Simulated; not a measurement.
# Os: single-point calculation

The run: single-point calculation of Os (P-1, 2 atoms in the cell). Method and program: DFT, PBE, all-electron LAPW, scalar-relativistic.

It belongs to a series of runs on one base structure; here: atom 2 (Os) moved by [0.017321, 0.017321, 0.017321] A.

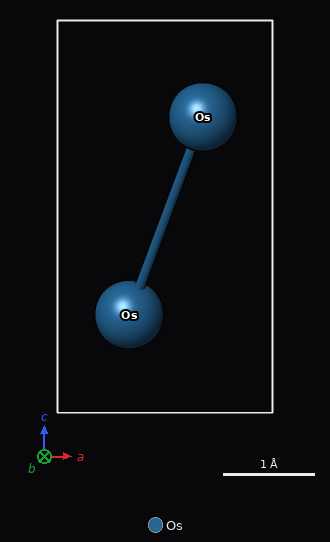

Fig. 1: The structure as given in the input (ball-and-stick view of the cell of the calculation, along the b axis). An atom can appear more than once, as a periodic image. Near neighbours in the periodic cell (some may lie outside the picture): Os has 12 Os at 2.67 to 2.75 Å.

**The input**
```yaml
crystal:
  lattice:
    - [2.7532531585, 0.0, 0.0]
    - [-1.3766265793, 2.3843871783, 0.0]
    - [0.0, 0.0, 4.3481360465]
  atoms:
    - { symbol: Os, position: [0.3333333333, 0.6666666667, 0.25] }
    - { symbol: Os, position: [0.6765899401, 0.3405976737, 0.753983546] }
kpoints:
  mp_grid: { grid: [16, 16, 9] }
scf:
  occupations: { method: fermi_dirac, width: 0.03 }
hamiltonian:
  xc: pbe
  pseudopotentials: { kind: all_electron, lapw: { basis_error: 0.00025 } }
output:
  forces: true
  stress: true
  eigenvalues: true
```

Launch command:
```bash
dft run input.yaml --threads 1 --pin off --max-ram 2048MiB --backend cpu --events-out ev --progress --plain --runs-dir out
```

**The program's output**
```
LAPW: plane waves up to 9.518 Å⁻¹, error target 2.5e-4 eV per atom; small_component_spin mean_spin; Os in spheres of 1.333 Å, 46 of its electrons in bands, Dirac shells [] (how accurate: hamiltonian.pseudopotentials.lapw.basis_error, Limitations)
Engine: dft, x86_64-unknown-linux-gnu
Pseudopotentials: kind: all_electron
Pseudopotential: Os, LAPW, valence charge 46, lapw/all_electron/scalar/gaussian/Os, Koelling and Harmon's equation, gaussian nucleus
Functional definition: PBE
  parameter kappa = 0.804
  parameter beta = 0.06672455060314922
  exchange = pbe_x(kappa = kappa, mu = beta*pi^2/3)
  correlation = pbe_c(beta = beta)
Error: memory limit exceeded: the `scf loop` phase needs 4.87 GiB against the run's memory maximum of 2.00 GiB; largest carriers: full-potential states 2.23 GiB, full-potential basis 1.33 GiB, wavefunctions 0.92 GiB, unmodelled-tail allowance 0.28 GiB, density mixer 0.04 GiB; a smaller basis.ecutwfc or, where none is typed, a larger hamiltonian.pseudopotentials.lapw.basis_error lowers the `full-potential` rows, and so do fewer k-points and bands; a later phase of this entry needs more than this one; a spill directory would not be enough: with 1154 of 1154 wavefunction blocks spilled the largest phase would still need 3.97 GiB
with nothing else changed it takes a maximum of at least 4.88 GiB, with nothing to spare, and 5.36 GiB leaves up to a tenth: --max-ram 5.36GiB where that set the maximum, else more of the term that did, and with no share typed, where 5.36 GiB is over 0.88 of the host's memory or its container's limit, a share of 0.88 or more that holds the maximum too (--max-ram-frac F), where one does; The budget is ten elevenths of this run's memory maximum, which was set by `override`, `--max-ram`. Only more of that lifts it, as far as the next of its terms, where there is one: `probe`, the memory found free on the host or within its container's limit (plus what this process already holds); `hard-limit-fraction`, `--max-ram-frac`'s share of the host's memory or its container's limit, at most the whole. Or run on fewer --threads (every phase holds memory for each worker), or reduce the deck (k-points, bands, cutoff, basis.xc_grid; a resume cannot: its deck is fixed); --dry-run prints the memory plan (there is none under scf.eigensolver.kind: dense, nor of a phonons: deck that is refused for the q-mesh of its integrals; under relax.cell it leaves out what runs after the relaxation; the manual's page Python interface lists what else it leaves out, under The engine at run.memory_plan())
```

**What the run reported**

- outcome: refused by the program
- space group (tolerance 0.01 Å): P-1 (2)
- hardware: 1 thread of Intel Xeon @ 2.60GHz (Ice Lake), 24 GiB of memory available, shared host

**Diagnosis**

The program refused the input: “memory limit exceeded: the `scf loop` phase needs 4.87 GiB against the run's memory maximum of 2.00 GiB; largest carriers: full-potential states 2.23 GiB, full-potential basis 1.33 GiB, wavefunctions 0.92 GiB, unmodelled-tail allowance 0.28 GiB, density mixer 0.04 GiB …”

The run behind this (2 atoms in its input) lasted 0.89 s of wall time on one thread of Intel Xeon at 2.6 GHz (Ice Lake). The machine was shared, and the program was a development build.
